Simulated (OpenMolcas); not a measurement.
# Single-point calculation, with input and output: BHCl2

The run: single-point calculation of BHCl2. Method and program: HF/STO-3G, UHF (OpenMolcas 26.06).

The geometry comes from this level: GFN2-xTB.

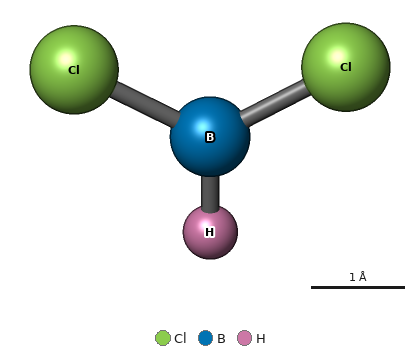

*The structure (ball-and-stick view, seen at a tilt).*

Bond lengths as drawn: B–Cl 1.70 Å and B–H 1.17 Å.

**The input**
```
>>> EXPORT MOLCAS_PRINT=2

&GATEWAY
 BasLib=$CurrDir
 Coord=input.xyz
 Basis=STO-3G
 Group=NoSym

&SEWARD

&SCF
 UHF
 Scramble=0.25
 PrOrbitals=1 1
```

**File input.xyz**
```
4

Cl    -1.497150    -0.669100    -0.016060
B      0.010160     0.117640    -0.055190
Cl     1.368780    -0.598620     0.674810
H      0.118210     1.150080    -0.603560
```

Machine: 1 thread of Arm Neoverse V1, 24 GiB of memory available, shared host.

Launched with:
```bash
export MOLCAS_MEM=1860
pymolcas step1.inp > step1.log
```

**What the program printed**
```
--- Start Module: gateway ---

                                              &GATEWAY

                       available to each process: 1.9 GB of memory, 1 thread

 Basis Set     1 Label: CL.STO-3G
 Basis set is read from library:.
 basistype.tbl is not found

 Basis Set     2 Label: B.STO-3G
 Basis set is read from library:.
 basistype.tbl is not found

 Basis Set     3 Label: CL.STO-3G
 Basis set is read from library:.
 basistype.tbl is not found

 Basis Set     4 Label: H.STO-3G
 Basis set is read from library:.
 basistype.tbl is not found

++    Symmetry information:
      ---------------------

                    Character Table for C1

                             E
                    a        1  x, y, xy, Rz, z, xz, Ry, yz, Rx, I
--

++    Basis set information:
      ----------------------

      Basis set label: CL.STO-3G.........

      Electronic valence basis set:
      ------------------
      Associated Effective Charge  17.000000 au
      Associated Actual Charge     17.000000 au
      Nuclear Model: Point charge

      Shell  nPrim  nBasis  Cartesian Spherical Contaminant
         s       9       3        X
         p       6       2        X

      Basis set label: B.STO-3G.........

      Electronic valence basis set:
      ------------------
      Associated Effective Charge   5.000000 au
      Associated Actual Charge      5.000000 au
      Nuclear Model: Point charge

      Shell  nPrim  nBasis  Cartesian Spherical Contaminant
         s       6       2        X
         p       3       1        X

      Basis set label: CL.STO-3G.........

      Electronic valence basis set:
      ------------------
      Associated Effective Charge  17.000000 au
      Associated Actual Charge     17.000000 au
      Nuclear Model: Point charge

      Shell  nPrim  nBasis  Cartesian Spherical Contaminant
         s       9       3        X
         p       6       2        X

      Basis set label: H.STO-3G.........

      Electronic valence basis set:
      ------------------
      Associated Effective Charge   1.000000 au
      Associated Actual Charge      1.000000 au
      Nuclear Model: Point charge

      Shell  nPrim  nBasis  Cartesian Spherical Contaminant
         s       3       1        X
--

++    Molecular structure info:
      -------------------------

                    ************************************************
                    **** Cartesian Coordinates / bohr, angstrom ****
                    ************************************************

     Center  Label                x              y              z                     x              y              z
        1      CL1             -2.829203      -1.264416      -0.030349             -1.497150      -0.669100      -0.016060
        2      B2               0.019200       0.222307      -0.104294              0.010160       0.117640      -0.055190
        3      CL3              2.586619      -1.131228       1.275206              1.368780      -0.598620       0.674810
        4      H4               0.223385       2.173336      -1.140563              0.118210       1.150080      -0.603560

                    ***************************************
                    *    InterNuclear Distances / bohr    *
                    ***************************************

               1 CL1           2 B2            3 CL3           4 H4
    1 CL1      0.000000
    2 B2       3.213909        0.000000
    3 CL3      5.572553        3.213522        0.000000
    4 H4       4.729589        2.218571        4.726623        0.000000

                    *******************************************
                    *    InterNuclear Distances / angstrom    *
                    *******************************************

               1 CL1           2 B2            3 CL3           4 H4
    1 CL1      0.000000
    2 B2       1.700728        0.000000
    3 CL3      2.948868        1.700522        0.000000
    4 H4       2.502790        1.174017        2.501221        0.000000
--

            Nuclear Potential Energy            114.20434183 au

--- Stop Module: gateway /rc=_RC_ALL_IS_WELL_ ---

--- Start Module: seward ---

                                              &SEWARD

                       available to each process: 1.9 GB of memory, 1 thread

               SEWARD will generate:
                  Multipole Moment integrals up to order  2
                  Kinetic Energy integrals
                  Nuclear Attraction integrals (point charge)
                  One-Electron Hamiltonian integrals
                  Velocity integrals
                  Orbital angular momentum around ( -0.0982  -0.9656   0.5031 )
                  Velocity quadrupole around ( -0.0982  -0.9656   0.5031 )
                  Two-Electron Repulsion integrals

                   Integrals are discarded if absolute value <: 1.00E-14
                   Integral cutoff threshold is set to       <: 1.00E-16

            Nuclear Potential Energy            114.20434183 au

      Basis set specifications :
      Symmetry species         a
      Basis functions           24

--- Stop Module: seward /rc=_RC_ALL_IS_WELL_ ---

--- Start Module: scf ---

                                                &SCF

                       available to each process: 1.9 GB of memory, 1 thread

++    Input section:
      --------------

      Header of the integral files:

      Cartesian coordinates in angstrom:
      -----------------------------------------------------
      No.  Label        X            Y            Z
      -----------------------------------------------------
       1   CL1       -1.49715000  -0.66910000  -0.01606000
       2   B2         0.01016000   0.11764000  -0.05519000
       3   CL3        1.36878000  -0.59862000   0.67481000
       4   H4         0.11821000   1.15008000  -0.60356000
      -----------------------------------------------------
      Nuclear repulsion energy =  114.20434183
--

++    Orbital specifications:
      -----------------------

      Symmetry species               1
                                     a
      Frozen orbitals                0
      Occupied orbitals alpha       20
      Occupied orbitals beta        20
      Secondary orbitals alpha       4
      Secondary orbitals beta        4
      Deleted orbitals               0
      Total number of orbitals      24
      Number of basis functions     24
--

      Molecular charge                           0.000

++    Optimization specifications:
      ----------------------------

      SCF Algorithm: Conventional USCF
      D(i)-D(i-1) density differences are used
      Number of density matrices in core                 5
      Maximum number of NDDO SCF iterations            400
      Maximum number of HF SCF iterations              400
      Threshold for SCF energy change             1.00E-09
      Threshold for density matrix                1.00E-04
      Threshold for Fock matrix                   1.50E-04
      Threshold for linear dependence             1.00E-09
      Threshold at which DIIS is turned on        1.50E-01
      Maximum depth in the DIIS procedure                5
      Maximum depth in the BFGS Hessian update          30
      Threshold at which QNR/C2DIIS is turned on  7.50E-02
      Threshold for Norm(delta) (QNR/C2DIIS)      1.00E-03
      All orbitals punched on: UHFORB
--

      Input vectors read from INPORB
      Orbital file label: *Guess orbitals
      Start orbitals are scrambled in order to introduce symmetry breaking

++ Convergence information
                               UHF SCF        iterations: Energy and convergence statistics

Iter     Tot. SCF        One-elec.       Two-elec.     Energy      Max Dij or  Max Fij      DNorm      TNorm      AccCon     Time
         Energy          Energy          Energy        Change      Delta Norm                                                in Sec.
   1  -934.080857093 -1518.785422392   470.500223470   0.00E+00    6.52E-01*   1.41E-01*    1.01E+01   1.22E+02   None         0.
   2  -932.942413565 -1517.088426618   469.941671225   1.14E+00*   1.82E-01*   4.02E-01*    6.02E+00   1.22E+02   EDIIS        0.
   3  -934.170974283 -1518.865255086   470.489938974  -1.23E+00*   1.13E-01*   3.16E-02*    1.17E+00   1.22E+02   EDIIS        0.
   4  -934.176676148 -1519.125559556   470.744541580  -5.70E-03*   4.62E-02*   1.53E-02*    2.79E-01   1.22E+02   c2DIIS       0.
   5  -934.177594047 -1519.118167001   470.736231125  -9.18E-04*   2.73E-02*   6.79E-03*    1.15E-01   1.22E+02   QNRc2DIIS    0.
   6  -934.177757616 -1519.133210550   470.751111105  -1.64E-04*   2.38E-02*   3.18E-03*    4.63E-02   1.22E+02   QNRc2DIIS    0.
   7  -934.177804357 -1519.132898217   470.750752031  -4.67E-05*   1.25E-03*   2.12E-04*    4.17E-02   1.22E+02   QNRc2DIIS    0.
   8  -934.177804845 -1519.132746495   470.750599820  -4.88E-07*   1.43E-03*   1.16E-04     2.42E-03   1.22E+02   QNRc2DIIS    0.
   9  -934.177805041 -1519.132465464   470.750318594  -1.95E-07*   1.69E-04    1.94E-05     2.65E-03   1.22E+02   QNRc2DIIS    0.
  10  -934.177805045 -1519.132578200   470.750431326  -4.04E-09*   3.72E-05    4.39E-06     3.16E-04   1.22E+02   QNRc2DIIS    0.
  11  -934.177805045 -1519.132568354   470.750421480  -2.64E-10    1.84E-05    2.26E-06     6.79E-05   1.22E+02   QNRc2DIIS    0.

       Convergence after  11 Iterations
--

 *****************************************************************************************************************************
 *                                             SCF/KS-DFT Program, Final results                                             *
 *                                                       Final Results                                                       *
 *****************************************************************************************************************************

::    Total SCF energy                               -934.1778050448
      One-electron energy                           -1519.1325683535
      Two-electron energy                             470.7504214798
      Nuclear repulsion energy                        114.2043418289
      Kinetic energy (interpolated)                   917.8740226391
      Virial theorem                                    1.0177625491
      Total spin, S(S+1)                                0.0000000000
      Total spin, S                                     0.0000000000
      Max non-diagonal density matrix element           0.0000092540
      Max non-diagonal Fock matrix element              0.0000015601

      All orbitals with orbital energies smaller than  E(LUMO)+0.5 are printed

++    Molecular orbitals:
      -------------------

      Title: UHF orbitals (alpha)

      Molecular orbitals for symmetry species 1: a

          Orbital            1         2         3         4         5         6         7         8         9        10
          Energy         -103.7475 -103.7475  -10.4279  -10.4278   -7.8717   -7.8716   -7.8670   -7.8669   -7.8660   -7.8659
          Occ. No.          1.0000    1.0000    1.0000    1.0000    1.0000    1.0000    1.0000    1.0000    1.0000    1.0000

          Orbital           11        12        13        14        15        16        17        18        19        20
          Energy           -7.5680   -1.1067   -1.0472   -0.6694   -0.5748   -0.5331   -0.4913   -0.4291   -0.4200   -0.4166
          Occ. No.          1.0000    1.0000    1.0000    1.0000    1.0000    1.0000    1.0000    1.0000    1.0000    1.0000

          Orbital           21        22        23
          Energy            0.1863    0.4505    0.5214
          Occ. No.          0.0000    0.0000    0.0000

--

      All orbitals with orbital energies smaller than  E(LUMO)+0.5 are printed

++    Molecular orbitals:
      -------------------

      Title: UHF orbitals (beta)

      Molecular orbitals for symmetry species 1: a

          Orbital            1         2         3         4         5         6         7         8         9        10
          Energy         -103.7475 -103.7475  -10.4279  -10.4278   -7.8717   -7.8716   -7.8670   -7.8669   -7.8660   -7.8659
          Occ. No.          1.0000    1.0000    1.0000    1.0000    1.0000    1.0000    1.0000    1.0000    1.0000    1.0000

          Orbital           11        12        13        14        15        16        17        18        19        20
          Energy           -7.5680   -1.1067   -1.0472   -0.6694   -0.5748   -0.5331   -0.4913   -0.4291   -0.4200   -0.4166
          Occ. No.          1.0000    1.0000    1.0000    1.0000    1.0000    1.0000    1.0000    1.0000    1.0000    1.0000

          Orbital           21        22        23
          Energy            0.1863    0.4505    0.5214
          Occ. No.          0.0000    0.0000    0.0000

--

++    Molecular charges:
      ------------------

      Mulliken charges per centre and basis function type
      ---------------------------------------------------

                            CL1                     B2                      CL3                     H4
                     alpha        beta       alpha        beta       alpha        beta       alpha        beta
      1s           2.9785      2.9785      1.4472      1.4472      2.9785      2.9785      0.5050      0.5050
      2px          1.7552      1.7552      0.2949      0.2949      1.7963      1.7963      0.0000      0.0000
      2pz          1.9420      1.9420      0.2147      0.2146      1.8906      1.8906      0.0000      0.0000
      2py          1.9111      1.9111      0.3646      0.3646      1.9214      1.9214      0.0000      0.0000
      Total        8.5868      8.5868      2.3214      2.3214      8.5868      8.5868      0.5050      0.5050
      Total             17.1736                  4.6428                 17.1736                  1.0099

      Charge           -0.1736                  0.3572                 -0.1736                 -0.0099

      Total electronic charge=   40.000000

      Total            charge=   -0.000000
--

++    Molecular orbitals:
      -------------------

      Title: Natural orbitals

      Molecular orbitals for symmetry species 1: a

          Orbital            1         2         3         4         5         6         7         8         9        10
          Energy         -103.7475 -103.7475  -10.4279  -10.4278   -7.8717   -7.8716   -7.8670   -7.8669   -7.8660   -7.8659
          Occ. No.          2.0000    2.0000    2.0000    2.0000    2.0000    2.0000    2.0000    2.0000    2.0000    2.0000

          Orbital           11        12        13        14        15        16        17        18        19        20
          Energy           -7.5680   -1.1066   -1.0464   -0.6661   -0.5710   -0.5169   -0.4283   -0.4297   -0.4246   -0.4986
          Occ. No.          2.0000    2.0000    2.0000    2.0000    2.0000    2.0000    2.0000    2.0000    2.0000    2.0000

          Orbital           21        22        23        24
          Energy            0.2694    0.6752    0.4663    0.4434
          Occ. No.          0.0000    0.0000    0.0000    0.0000

--

++    Molecular properties:
      ---------------------

      Charge (e):
                      =   -0.0000
      Dipole Moment (debye):
      Origin of the operator (angstrom)=   -0.0520   -0.5110    0.2662
                   X=  1.0104E-01               Y=  1.0704E+00               Z= -5.2949E-01           Total=  1.1985E+00
      Quadrupole Moment (debye*angstrom):
      Origin of the operator (angstrom)=   -0.0520   -0.5110    0.2662
                  XX= -3.3552E+01              XY= -2.4089E-01              XZ= -1.3012E+00              YY= -2.8899E+01
                  YZ=  4.9312E-01              ZZ= -2.8525E+01
      In traceless form (debye*angstrom)
                  XX= -4.8403E+00              XY= -3.6134E-01              XZ= -1.9519E+00              YY=  2.1395E+00
                  YZ=  7.3968E-01              ZZ=  2.7008E+00
--

--- Stop Module: scf /rc=_RC_ALL_IS_WELL_ ---

.##################.
.# Happy landing! #.
.##################.

    Timing: Wall=1.47 User=1.20 System=0.27
```

**Key numbers**

```csv
quantity,value
outcome,converged
total energy,−934.177805 hartree
basis functions,24
HOMO,−11.34 eV
LUMO,5.07 eV
dipole moment,1.20 debye
wall time,1.7 s
peak memory,0.37 GiB
```
